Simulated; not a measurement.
BrH₃O₂Zn

Input file:

```
crystal:
  periodic: [false, false, false]
  atoms:
    - { symbol: Zn, position_ang: [-0.335938, -0.033647, 0.029439] }
    - { symbol: O, position_ang: [-0.341096, 0.269215, 1.79294] }
    - { symbol: H, position_ang: [-0.883367, -0.339689, 2.30655] }
    - { symbol: O, position_ang: [-0.42672, -0.188039, -1.724977] }
    - { symbol: H, position_ang: [0.352181, -0.597702, -2.115724] }
    - { symbol: Br, position_ang: [2.923215, -0.976664, 1.285697] }
    - { symbol: H, position_ang: [1.754724, -0.358574, 1.999775] }
basis:
  gaussian: { orbitals: def2-SVP }
hamiltonian:
  xc: pbe0
relax:
  f_tol: 0.03
  max_steps: 50
output:
  orbitals: {}
```

Run with:

```sh
dft run input.yaml --threads 2 --pin off --max-ram 3072MiB --backend cpu --events-out ev --progress --plain --runs-dir out
```

The fields are those of the run's last geometry, not of the input's.

Theory: RKS PBE0/def2-SVP.

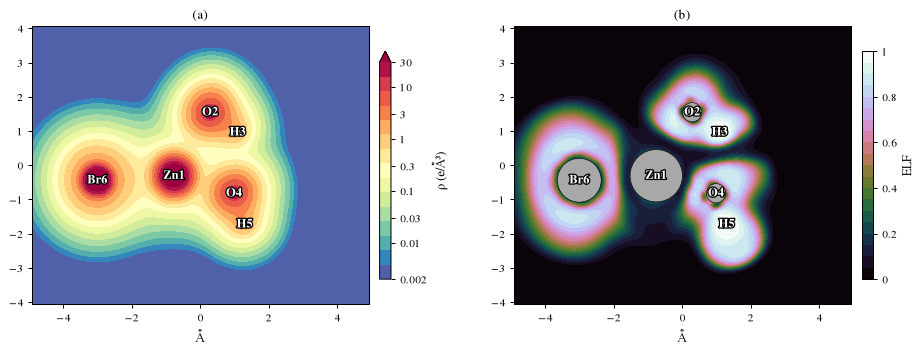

Figure 1. (a) total electron density; (b) electron localisation function on the plane of atoms O2, Zn1 and Br6. Grey discs cover the atomic cores in the ELF map.

Describe what can be read from this map.

- The section cuts through Zn, O, H and Br sites.
- Zn–O (1.82 Å): ρ at the midpoint is about 0.77 e/Å³; the ELF peaks at about 0.85 in the valence shell of O, 0.5 Å from its nucleus, and is about 0.15 at the midpoint.
- Zn–Br (2.25 Å): the density is about 0.61 e/Å³ at the midpoint, with its minimum of 0.54 e/Å³ about 1.0 Å from Zn; the ELF peaks at about 0.70 in the valence shell of Br, 1.0 Å from its nucleus, and is about 0.55 at the midpoint.
- O–H (0.96 Å): the density is about 3.7 e/Å³ at the midpoint; the ELF climbs to about 1 towards the hydrogen, as it does in any bond to H (an ordinary covalent bond to hydrogen).
- The ELF also peaks beside Br6 and O4, away from the bonds: lone-pair regions.

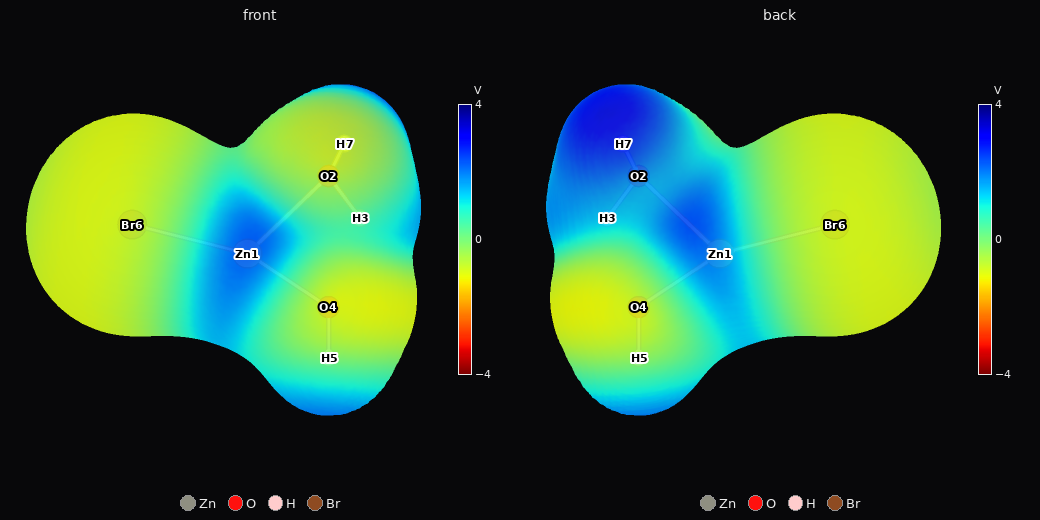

Figure 2. The molecular electrostatic potential painted on the density surface at 0.002 e/bohr³, seen from the front and from behind; the colour scale runs from red (negative) to blue (positive).

Describe the electrostatic potential map.

The most negative region (about −1.1 V) lies over O4, the most positive (about +3.1 V) over H7. O4 is a likely acceptor of a hydrogen bond.

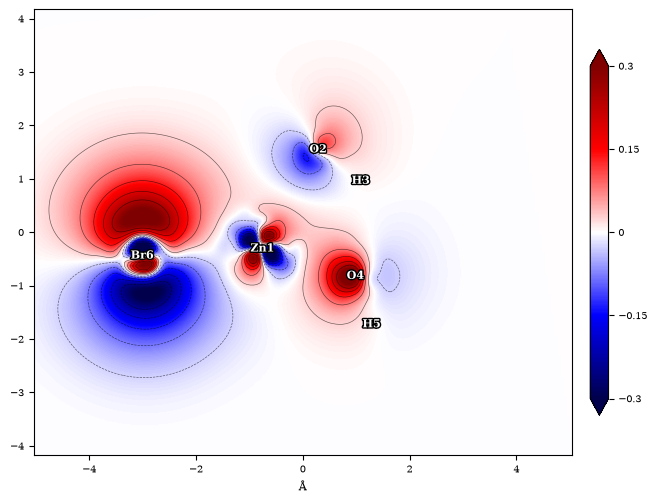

Figure 3. The HOMO−1 on the plane of atoms O2, Zn1 and Br6 (values in Å⁻³ᐟ²; the overall sign is arbitrary).

Where does this orbital lie, and at what energy?

By Hirshfeld shares it lies mainly on Br6 (about 75 %), O4 (about 15 %) and Zn1 (about 5 %); largely a lone pair of Br6. Its energy is −7.58 eV.

Time and hardware: the PBE0/def2-SVP relaxation behind this (7 atoms in its input) took 1.7 min (wall time) on 2 threads of Arm Neoverse V1, with a peak memory of 0.26 GiB. The host was shared with other jobs. The program was a development build.
